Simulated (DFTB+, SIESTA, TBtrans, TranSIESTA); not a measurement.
# Green-function transport: Li chain with one S atom in line (relaxed at zero bias, lead layers held), part 2 of 4

A study of how the conductance of Li chain with one S atom in line (relaxed at zero bias, lead layers held) changes with the level of theory. The current runs along the third cell vector; the first and last atoms are layers of the leads.

SIESTA 5.4.2, TranSIESTA 5.4.2, TBtrans 5.4.2, DFTB+ 25.1 and DFTB+ 25.1, with a numpy script; PBE, numerical atomic orbitals (DZP), PseudoDojo norm-conserving files converted to PSML; other levels are named step by step (the session's first sound run).

So far. Step 2 (Relaxation with the leads held): The path lists 7 of the run's 8 geometries; the energy of the last one is missing from the table. From the first geometry to the last the energy changes by -0.417 eV. Step 3 (The electrode): SIESTA lists orbital radii in bohr. The longest on the lead's atoms, 8.99 bohr, is 4.76 Å, so two such orbitals overlap up to 9.51 Å; the nearest atoms of layers two apart are 11.80 Å apart.

### Step 4. The junction at zero bias, case PBE, DZP

This step: PBE, numerical atomic orbitals (DZP), PseudoDojo norm-conserving files converted to PSML; open system by non-equilibrium Green functions (TranSIESTA 5.4.2).

System of this step: Li chain with one S atom in line as built, then relaxed. The cell holds 11 atoms: 10 Li and 1 S. Its edges and angles: a = 9.000 Å, b = 9.000 Å, c = 31.212 Å, α = 90.0°, β = 90.0°, γ = 90.0°. Regions: left electrode layer, 3 atoms (3 Li); scattering region, 5 atoms (4 Li and 1 S); right electrode layer, 3 atoms (3 Li). Vacuum lies along a and b. The structure's axis is c.

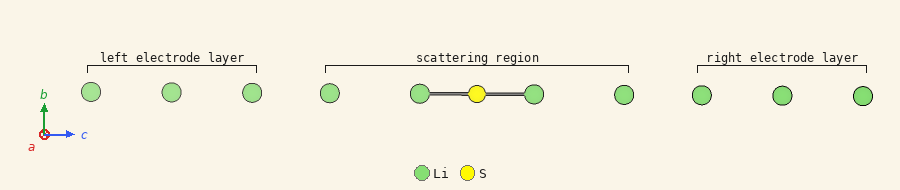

The cell of this step (lithium green, sulfur yellow).

Now the junction itself. A periodic cycle gives a start, then the density is found from Green functions with open boundaries, summed on a complex contour that starts below the deepest valence shell.

File DEV.fdf:

```
SystemLabel DEV
NumberOfAtoms 11
NumberOfSpecies 2
%block ChemicalSpeciesLabel
  1 3 Li
  2 16 S
%endblock ChemicalSpeciesLabel
LatticeConstant 1.0 Ang
%block LatticeVectors
  9.000000 0.000000 0.000000
  0.000000 9.000000 0.000000
  0.000000 0.000000 31.212000
%endblock LatticeVectors
AtomicCoordinatesFormat Ang
%block AtomicCoordinatesAndAtomicSpecies
  4.500000 4.500000 1.475000 1
  4.500000 4.500000 4.425000 1
  4.500000 4.500000 7.375000 1
  4.500000 4.500000 10.217784 1
  4.500000 4.500000 13.514361 1
  4.500000 4.500000 15.605998 2
  4.500000 4.500000 17.697635 1
  4.500000 4.500000 20.994217 1
  4.500000 4.500000 23.837000 1
  4.500000 4.500000 26.787000 1
  4.500000 4.500000 29.737000 1
%endblock AtomicCoordinatesAndAtomicSpecies
XC.Functional GGA
XC.Authors PBE
PAO.BasisSize DZP
PAO.EnergyShift 0.01 Ry
PAO.SplitNorm 0.15
Mesh.Cutoff 300 Ry
ElectronicTemperature 300 K
Spin non-polarized
MaxSCFIterations 200
SCF.MustConverge true
SCF.DM.Tolerance 0.002
SCF.H.Tolerance 0.03 eV
TS.SCF.DM.Tolerance 0.0001
TS.SCF.H.Tolerance 2.205e-04 Ry
SCF.Mixer.Method Pulay
SCF.Mixer.Weight 0.1
SCF.Mixer.History 10
WriteMullikenPop 1
PAO.Polarization.NonPerturbative true
%block kgrid.MonkhorstPack
  1 0 0 0.0
  0 1 0 0.0
  0 0 5 0.0
%endblock kgrid.MonkhorstPack
%block TS.Elecs
  Left
  Right
%endblock TS.Elecs
%block TS.Elec.Left
  HS ELEC.TSHS
  chemical-potential Left
  semi-inf-direction -A3
  electrode-position 1
  bulk true
  Eta 0.0001 eV
  Out-of-core true
  tbt.Out-of-core false
%endblock TS.Elec.Left
%block TS.Elec.Right
  HS ELEC.TSHS
  chemical-potential Right
  semi-inf-direction +A3
  electrode-position end -1
  bulk true
  Eta 0.0001 eV
  Out-of-core true
  tbt.Out-of-core false
%endblock TS.Elec.Right
%block TS.ChemPots
  Left
  Right
%endblock TS.ChemPots
%block TS.ChemPot.Left
  mu V/2
  contour.eq
    begin
      C-Left
      T-Left
    end
%endblock TS.ChemPot.Left
%block TS.Contour.C-Left
  part circle
  from -70.0 eV + V/2 to -10 kT + V/2
  points 40
  method g-legendre
%endblock TS.Contour.C-Left
%block TS.Contour.T-Left
  part tail
  from prev to inf
  points 10
  method g-fermi
%endblock TS.Contour.T-Left
%block TS.ChemPot.Right
  mu -V/2
  contour.eq
    begin
      C-Right
      T-Right
    end
%endblock TS.ChemPot.Right
%block TS.Contour.C-Right
  part circle
  from -70.0 eV - V/2 to -10 kT - V/2
  points 40
  method g-legendre
%endblock TS.Contour.C-Right
%block TS.Contour.T-Right
  part tail
  from prev to inf
  points 10
  method g-fermi
%endblock TS.Contour.T-Right
TS.Elecs.Neglect.Principal true
TS.Contours.Eq.Pole 2.5 eV
%block TS.Contours.nEq
  neq
%endblock TS.Contours.nEq
%block TS.Contour.nEq.neq
  part line
  from -|V|/2 - 5 kT to |V|/2 + 5 kT
  delta 0.02 eV
  method mid-rule
%endblock TS.Contour.nEq.neq
Diag.ParallelOverK true
SaveElectrostaticPotential true
DM.UseSaveDM true
SolutionMethod transiesta
TS.Voltage 0 eV
TS.SCF.dQ.Converge false
TS.Contours.nEq.Eta 0.005 eV
```

Started as:

```sh
> OMP_NUM_THREADS=1 siesta DEV.fdf > dzp.scf0.out
```

What it wrote:

```text
[set-up: chosen lines alone; mixer, timer, moment and ruler lines and repeats of a warning are left out throughout]
                           *  WELCOME TO SIESTA  *
reinit: Reading from file DEV.fdf
reinit: System Label: DEV
Semicore shell(s) with  2 electrons included in the valence for Li
# WARNING: This information might be incomplete!
siesta: System type = bulk
initatomlists: Number of atoms, orbitals, and projectors:     11    73    98
redata: Spin configuration                          = none
redata: Mesh Cutoff                                 =   300.0000 Ry
redata: Max. number of SCF Iter                     =      200
Total number of electrons:    36.000000
siesta: k-grid: Number of k-points = 3
ts: Voltage                                         =    0.0000 Volts
ts: Electronic temperature                          =  300.000000 K
ts: Solution method                                 =    BTD
ts:           >> Electrodes <<
ts: >> Left
ts:   Semi-infinite direction for electrode         = negative wrt. E3
ts:   Chemical shift                                =    0.000000 eV
ts:   Electronic temperature                        =  300.000000 K
ts:   Bulk H, S in electrode region                 =    T
ts: >> Right
ts:   Semi-infinite direction for electrode         = positive wrt. E3
ts:   Chemical shift                                =    0.000000 eV
ts:   Electronic temperature                        =  300.000000 K
ts:   Bulk H, S in electrode region                 =    T
ts:            >> Residual contour <<
ts:    Number of poles                              =   16
ts:          >> Equilibrium contour <<
 Left principal cell is perfect!
 Right principal cell is perfect!
Attempting to read DM, EDM from TSDE file... Failed...
Attempting to read DM from file... Failed...
transiesta: Initialization run using siesta
InitMesh: MESH = 96 x 96 x 360 = 3317760
InitMesh: Mesh cutoff (required, used) =   300.000   314.456 Ry
[...]
iscf     Eharris(eV)        E_KS(eV)     FreeEng(eV)     dDmax    Ef(eV) dHmax(eV)
   scf:    1    -2243.012700    -2245.795117    -2245.797410  0.873098 -3.690131 13.802382
   scf:    2    -2247.684576    -2246.925042    -2246.927028  0.048056 -3.567288  8.457590
   scf:    3    -2248.779969    -2248.035194    -2248.037557  0.068449 -3.595146  6.194921
   scf:    4    -2181.938193    -2228.153393    -2228.226140  0.913353 -3.201746 30.469440
   scf:    5    -2227.692273    -2227.923154    -2227.995397  0.003988 -3.170630 30.685305
   scf:    6    -2236.606407    -2247.426372    -2247.429305  0.927192 -3.626396  8.982943
   scf:    7    -2248.029036    -2247.752756    -2247.755759  0.010372 -3.549782  7.593622
   scf:    8    -2247.685546    -2247.725512    -2247.729122  0.025492 -3.498171  7.722829
   scf:    9    -2248.062674    -2247.899157    -2247.903146  0.018705 -3.443611  6.729727
   scf:   10    -2248.401181    -2248.163273    -2248.166672  0.024728 -3.425456  5.263738
   scf:   11    -2248.370239    -2248.269901    -2248.273316  0.011007 -3.415555  4.513457
   scf:   12    -2248.380781    -2248.326517    -2248.329892  0.010677 -3.408855  4.079454
[... 61 further cycles ...]
ts-scf:    3    -2336.294893    -2333.207855    -2333.207855  0.466772 -3.328101  1.321670
ts-q:         D        E1        C1        E2        C2         dQ
ts-q:    17.603     8.444     0.553     8.444     0.553  0.958E-01
ts-scf:    4    -2332.959835    -2333.075514    -2333.075514  0.006716 -3.328101  1.002592
ts-q:    17.533     8.444     0.551     8.444     0.551  0.232E-01
ts-scf:    5    -2332.572293    -2332.824142    -2332.824142  0.026828 -3.328101  0.022137
ts-q:    17.529     8.444     0.551     8.444     0.551  0.177E-01
ts-scf:    6    -2332.790507    -2332.806564    -2332.806564  0.001643 -3.328101  0.034467
ts-q:    17.538     8.444     0.551     8.444     0.551  0.281E-01
ts-scf:    7    -2332.888605    -2332.849324    -2332.849324  0.002408 -3.328101  0.099404
ts-q:    17.539     8.444     0.551     8.444     0.551  0.289E-01
ts-scf:    8    -2332.856794    -2332.853199    -2332.853199  0.000592 -3.328101  0.083511
ts-q:    17.542     8.444     0.551     8.444     0.551  0.324E-01
ts-scf:    9    -2332.877055    -2332.865717    -2332.865717  0.001393 -3.328101  0.136562
ts-q:    17.533     8.444     0.551     8.444     0.551  0.234E-01
ts-scf:   10    -2332.802230    -2332.832903    -2332.832903  0.004105 -3.328101  0.015957
ts-q:    17.532     8.444     0.551     8.444     0.551  0.225E-01
ts-scf:   11    -2332.825560    -2332.829100    -2332.829100  0.000261 -3.328101  0.013909
mix: Pulay -- inversion failed, > SVD [rank/size] 4 / 9
ts-q:    17.533     8.444     0.551     8.444     0.551  0.231E-01
ts-scf:   12    -2332.832787    -2332.831020    -2332.831020  0.000181 -3.328101  0.006893
ts-q:    17.533     8.444     0.551     8.444     0.551  0.235E-01
ts-scf:   13    -2332.834391    -2332.832776    -2332.832776  0.000192 -3.328101  0.000039
ts-q:    17.533     8.444     0.551     8.444     0.551  0.235E-01
ts-scf:   14    -2332.832811    -2332.832794    -2332.832794  0.000003 -3.328101  0.000030
SCF Convergence by DM+H criterion
max |DM_out - DM_in|         :     0.0000027398
max |H_out - H_in|      (eV) :     0.0000299563
     Q(TS) - Q(dev)          :     0.0235285375
SCF cycle converged after 14 iterations
[...]
siesta: E_KS(eV) =            -2248.5963
[...]
Max    0.158932    constrained
[...]
Max    0.130516    constrained
[...]
transiesta: Charge distribution, target =     36.00000
Total charge                  [Q]  :     36.02353
Device                        [D]  :     17.53328
Left                          [E1] :     8.44371
Left                 / device [C1] :     0.55124
Right                         [E2] :     8.44371
Right                / device [C2] :     0.55124
Other                         [O]  :      0.50037
Excess charge                [dQ]  :  2.35285E-02
[...]
siesta: Final energy (eV):
siesta:  Band Struct. =   -1103.649429
siesta:       Kinetic =    1514.284848
siesta:       Hartree =    1187.882466
siesta:         Edftu =       0.000000
siesta:       Eso     =       0.000000
siesta:    Ext. field =       0.000000
siesta:         Exch. =    -500.671051
siesta:         Corr. =     -28.362689
siesta:     Bulk bias =       0.000000
siesta:   Exch.-corr. =    -529.033740
siesta:  Ion-electron =   -4342.494967
siesta:       Ion-ion =     -79.234933
siesta:       Ekinion =       0.000000
siesta: D3 dispersion =       0.000000
siesta:         Total =   -2248.596327
ts:         E-dN  =       0.000000
ts:     Band Stru =    -465.944844
ts:       Kinetic =     669.763477
ts:      Ion-elec =   -3582.210063
ts:         Total =   -2332.832794
siesta:         Fermi =      -3.328101
siesta: Atomic forces (eV/Ang):
siesta:      1   -0.000000   -0.000000    0.063496
siesta:      2   -0.000000    0.000000   -0.096334
siesta:      3    0.000000    0.000000    0.158932
siesta:      4   -0.000000   -0.000000   -0.130515
siesta:      5   -0.000000   -0.000000    0.059068
siesta:      6    0.000000    0.000000    0.000001
siesta:      7   -0.000000    0.000000   -0.059070
siesta:      8   -0.000000    0.000000    0.130516
siesta:      9    0.000000    0.000000   -0.158932
siesta:     10   -0.000000   -0.000000    0.096334
siesta:     11    0.000000   -0.000000   -0.063497
siesta: ----------------------------------------
siesta:    Tot   -0.000000    0.000000   -0.000001
[...]
WARNING: BASIS_ENTHALPY and BASIS_HARRIS_ENTHALPY files are deprecated. They will be removed in future releases.
[...]
Mulliken Atomic Populations:
Atom #   charge [q] valence [e]  Species
     1    -0.000648    3.000648  Li
     2     0.004239    2.995761  Li
     3     0.026901    2.973099  Li
     4     0.068612    2.931388  Li
     5     0.038902    2.961098  Li
     6    -0.299540    6.299540  S
     7     0.038903    2.961097  Li
     8     0.068610    2.931390  Li
     9     0.026902    2.973098  Li
    10     0.004240    2.995760  Li
    11    -0.000649    3.000649  Li
--------------------
 Total    -0.023529
dhscf: Vacuum level (max, mean) =    1.153228    0.229215 eV
[...]
InitMesh               1       0.147       0.147     0.03
[...]
Job completed
Job completed
```

Run time: 7.2 min. Hardware: 1 MPI rank of Intel Xeon Platinum 8259CL at 2.50GHz (Skylake/Cascade Lake), shared host; peak memory 0.65 GiB.

This step gave:

- orbitals: 73
- excess charge of the open region: 0.0235 e

The open region is not held to a fixed charge; it ends 0.024 electron over neutrality, which is small.

### Step 5. Transmission at zero bias, case PBE, DZP

This step: PBE, numerical atomic orbitals (DZP), PseudoDojo norm-conserving files converted to PSML; open system by non-equilibrium Green functions (TBtrans 5.4.2).

With the Hamiltonian fixed, the transmission follows on an energy grid along the real axis; no further self-consistency is needed.

File TBT.fdf:

```
TS.Voltage 0 eV
%block TBT.k
  1 0 0 0.0
  0 1 0 0.0
  0 0 1 0.0
%endblock TBT.k
%block TBT.Contour.line
  from -2.0125 eV to 2.0125 eV
  delta 0.025 eV
  method mid-rule
%endblock TBT.Contour.line
TBT.T.Bulk true
TBT.DOS.Gf true
TBT.T.Eig 3
TBT.Elecs.Eta 0.0001 eV
TBT.DOS.A true
TBT.Current.Orb true
%include DEV.fdf
```

Started as:

```sh
> OMP_NUM_THREADS=1 tbtrans TBT.fdf > dzp.tbt0.out
```

What it wrote:

```text
[set-up: chosen lines alone; mixer, timer, moment and ruler lines and repeats of a warning are left out throughout]
                           *  WELCOME TO TBtrans  *
reinit: Reading from file TBT.fdf
reinit: System Label: DEV
tbt: Number of transport k-points = 1
tbt: Electronic temperature (reference)             =  300.0000 K
tbt: No applied bias
tbt:           >> Electrodes <<
tbt: >> Left
tbt:   Chemical shift                               =    0.000000 eV
tbt:   Electronic temperature                       =  300.000000 K
tbt:   Electrode self-energy imaginary Eta          =  0.1000E-03 eV
tbt: >> Right
tbt:   Chemical shift                               =    0.000000 eV
tbt:   Electronic temperature                       =  300.000000 K
tbt:   Electrode self-energy imaginary Eta          =  0.1000E-03 eV
ts:              >> TBtrans contour <<
 Left principal cell is perfect!
 Right principal cell is perfect!
Region (5): [A]-device
  [ 4 -- 8 ]
  [ 1 -- 3 ]
  [ 4 -- 5 ]
  [ 9 -- 11 ]
  [ 7 -- 8 ]
Region (2): [TRI] device region
tbt: [memory] sum of electrode and sparse: 173.730 kB
tbt: Estimated file size of DEV.TBT.nc: 1.002 MB
[...]
Currents (ensure entire Fermi function window):
Left -> Right, V [V] / I [A]:  0.00000     V /  0.00000     A
Left -> Right, V [V] / P [W]:  0.00000     V /  0.00000     W
```

Wall time 0.95 s (1 MPI rank); peak memory 0.19 GiB.

Numbers from this step:

* transmission at the Fermi level: 0.001572
* open channels of the lead: 0.9995
* conductance: 0.001590 G₀
* thermopower: -35.93 μV/K

One spin; set to 0 where a lead has no channel. Transmission against energy, zero at the Fermi level:

| energy (eV) | transmission |
| --- | --- |
| -2.0000 | 0 |
| -1.7500 | 0 |
| -1.5000 | 0 |
| -1.2500 | 0 |
| -1.0000 | 0 |
| -0.7500 | 0 |
| -0.5000 | 9.1e-7 |
| -0.2500 | 2.5e-4 |
| 0.0000 | 0.00157 |
| 0.2500 | 0.00385 |
| 0.5000 | 0.00603 |
| 0.7500 | 0.00812 |
| 1.0000 | 0.0111 |
| 1.2500 | 0.0166 |
| 1.4250 | 0.0206 |
| 1.5000 | 0.0159 |
| 1.7500 | 0.00624 |
| 2.0000 | 0.0125 |

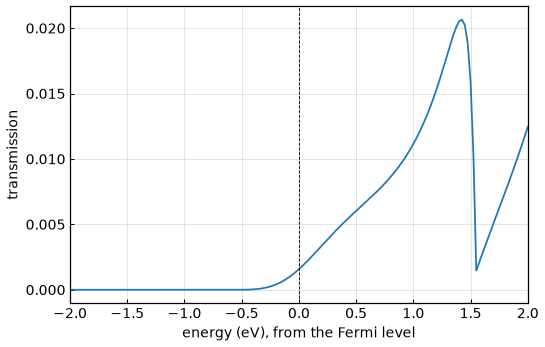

Transmission, plotted against energy.

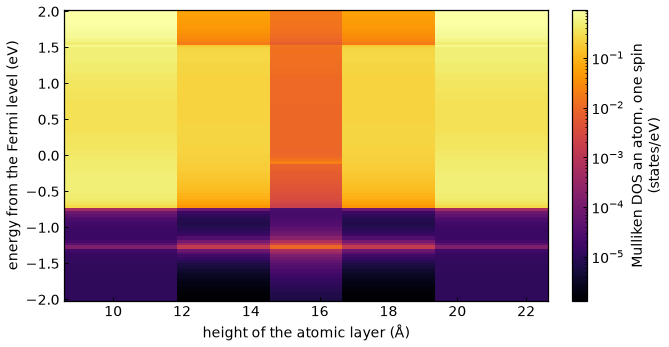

Mulliken DOS an atom, one spin over height of the atomic layer and energy from the Fermi level.

One spin. The open channels of the lead by energy, zero at the Fermi level:

| energy (eV) | open channels of the lead |
| --- | --- |
| -1.000 | 5.6e-10 |
| -0.500 | 0.999 |
| 0.000 | 0.999 |
| 0.500 | 1.000 |
| 1.000 | 1.000 |
| 1.500 | 2.99 |
| 2.000 | 2.00 |

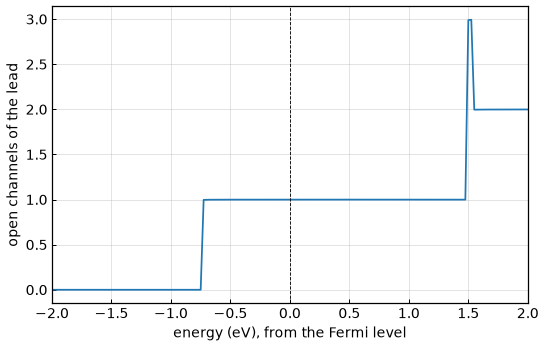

Open channels of the lead against energy.

One spin; device region. Table of density of states, device by energy, zero at the Fermi level; read off at these points:

| energy (eV) | density of states, device (states/eV) |
| --- | --- |
| -1.40 | 1.9e-4 |
| -1.20 | 9.5e-4 |
| -1.00 | 9.2e-5 |
| -0.80 | 2.0e-4 |
| -0.60 | 1.03 |
| -0.40 | 1.25 |
| -0.20 | 1.29 |
| -0.08 | 1.43 |
| 0.00 | 1.25 |
| 0.20 | 1.17 |
| 0.40 | 1.10 |
| 0.60 | 1.08 |
| 0.80 | 1.10 |
| 1.00 | 1.19 |
| 1.20 | 1.34 |
| 1.40 | 1.49 |
| 1.52 | 1.71 |
| 1.60 | 1.26 |
| 1.80 | 1.84 |
| 2.00 | 2.04 |

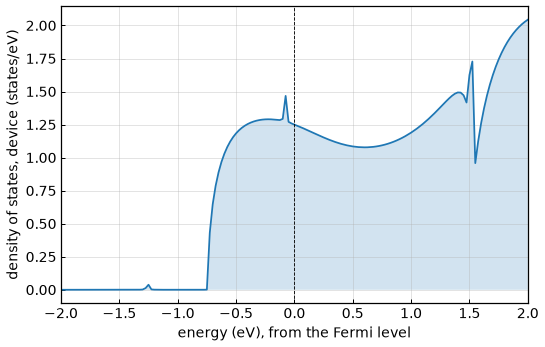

Density of states, device, plotted against energy.

Eigenchannel transmission against energy, zero at the Fermi level:

| energy (eV) | channel 1 | channel 2 | channel 3 |
| --- | --- | --- | --- |
| -0.800 | 4.8e-13 | 3.1e-13 | 0 |
| -0.600 | 2.2e-6 | 6.1e-12 | 0 |
| -0.400 | 3.0e-5 | 1.3e-12 | 0 |
| -0.200 | 4.1e-4 | 1.6e-13 | 0 |
| 0.000 | 0.00157 | 5.7e-14 | 0 |
| 0.200 | 0.00338 | 2.7e-14 | 0 |
| 0.400 | 0.00520 | 1.5e-14 | 0 |
| 0.600 | 0.00683 | 0 | 0 |
| 0.800 | 0.00861 | 0 | 0 |
| 1.000 | 0.0111 | 2.1e-14 | 2.1e-14 |
| 1.200 | 0.0153 | 2.0e-13 | 2.0e-13 |
| 1.400 | 0.0205 | 1.0e-11 | 1.0e-11 |
| 1.600 | 0.00135 | 0.00135 | 1.3e-9 |
| 1.800 | 0.00371 | 0.00371 | 2.5e-11 |
| 2.000 | 0.00623 | 0.00623 | 4.9e-12 |

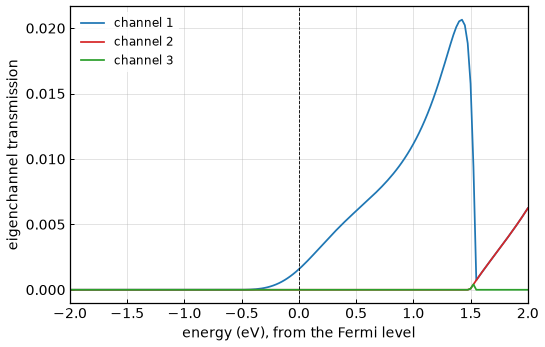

Eigenchannel transmission against energy.

The conductance is 0.00159 G0. At the Fermi level one eigenchannel carries it, with T = 0.0016. The thermopower is negative, since T(E) rises through the Fermi level. By hand: With G0 = 2e²/h = 77.48 µS, G = 0.00159 × 77.48 µS = 0.123 µS, a resistance of 8.12 MΩ. Mott's formula S = −(π²k²T/3e) d ln T/dE has the factor 7.33 µV/K × eV at 300 K; T(−0.05 eV) = 0.001200 and T(+0.05 eV) = 0.001988 give a slope of 5.05 per eV and S ≈ -37.0 µV/K, against -35.9 from the full integral.

### Step 6. Self-consistent junction, 0 V, case basis SZP

This step: PBE, numerical atomic orbitals (SZP), PseudoDojo norm-conserving files converted to PSML; open system by non-equilibrium Green functions (TranSIESTA 5.4.2).

Changed here: basis SZP. A smaller basis is cheaper as a rule and a larger one more complete; the conductance shows what that is worth. The electrode was run again at this level first.

DEV.fdf: that of step 4 with these lines changed.

```diff
@@ -29,3 +29,3 @@
 XC.Authors PBE
-PAO.BasisSize DZP
+PAO.BasisSize SZP
 PAO.EnergyShift 0.01 Ry
```

Started as:

```sh
> OMP_NUM_THREADS=1 siesta DEV.fdf > szp.scf0.out
```

What it wrote:

```text
[...]
initatomlists: Number of atoms, orbitals, and projectors:     11    59    98
siesta: k-grid: Number of k-points = 3
ts: Voltage                                         =    0.0000 Volts
Attempting to read DM, EDM from TSDE file... Failed...
Attempting to read DM from file... Failed...
InitMesh: MESH = 96 x 96 x 360 = 3317760
[...]
iscf     Eharris(eV)        E_KS(eV)     FreeEng(eV)     dDmax    Ef(eV) dHmax(eV)
[...]
ts-scf:   10    -2332.815303    -2332.820010    -2332.820010  0.000922 -3.385094  0.070199
[...]
ts-q:    17.537     8.431     0.562     8.431     0.562  0.228E-01
ts-scf:   13    -2332.801125    -2332.800189    -2332.800189  0.000093 -3.385094  0.002414
[...]
SCF Convergence by DM+H criterion
max |DM_out - DM_in|         :     0.0000925126
max |H_out - H_in|      (eV) :     0.0024136644
     Q(TS) - Q(dev)          :     0.0228460981
SCF cycle converged after 13 iterations
Total charge                  [Q]  :     36.02285
Excess charge                [dQ]  :  2.28461E-02
siesta:         Total =   -2247.989362
siesta:         Fermi =      -3.385094
dhscf: Vacuum level (max, mean) =    1.106495    0.237960 eV
Job completed
```

Wall time 5.3 min (1 MPI rank); peak memory 0.63 GiB.

Numbers from this step:

```yaml
orbitals: 59
excess_charge_of_the_open_region: 0.0228 e
```

The open region is not held to a fixed charge; it ends 0.023 electron over neutrality, which is small.

(Continued in part 3 of 4.)

[Logs are printed without paths, hosts, clocks, repeated set-up lines and the standing remarks that a program may print on its own settings, such as how far it seeks lower states.]

[Hosts, paths, dates, database ids (printed as entryN), source tags and the programs' standing remarks are cut or masked in the printed files.]

[The hand estimate by Mott's formula is printed only where it lies within 25 % of the full integral.]
